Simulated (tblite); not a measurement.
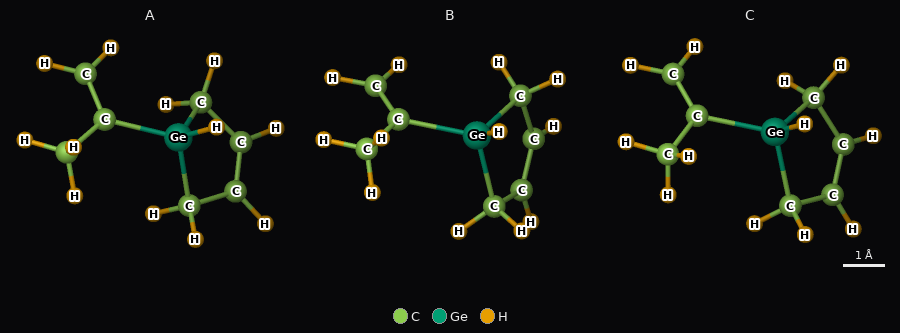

3 geometries from one relaxation of C7H12Ge, in shuffled order. Style: ball-and-stick. Shown at a tilt.

Computed with GFN2-xTB geometry optimisation, gas phase in tblite 0.8.0. 

Order the frames from highest to lowest energy.

A, C, B. They are steps 0, 63, 141, at +18.3 kcal/mol, +0.41 kcal/mol relative to the last. The energy falls by 18.3 kcal/mol in 141 geometry steps. The largest move after the best rigid fit is that of an H atom, 1.46 Å. By element the largest moves are H 1.46 Å, C 0.64 Å, Ge 0.09 Å. Near-neighbour distances that change, for instance: C–Ge 1.893 → 1.978 Å, C–Ge 1.933 → 1.995 Å, C–H 1.140 → 1.082 Å, C–C 1.272 → 1.323 Å. Bond angles that change, for instance: C–Ge–C 106.8° → 116.6°, C–Ge–H 117.0° → 108.6°, C–C–Ge 123.6° → 115.6°. Among other motions, torsion angles change about C–Ge by about 45°, C–Ge by about 45°, C–C by about 40°. The run took 2.3 s on 1 thread of Intel(R) Xeon(R) Processor @ 2.70GHz, with other jobs on the host.
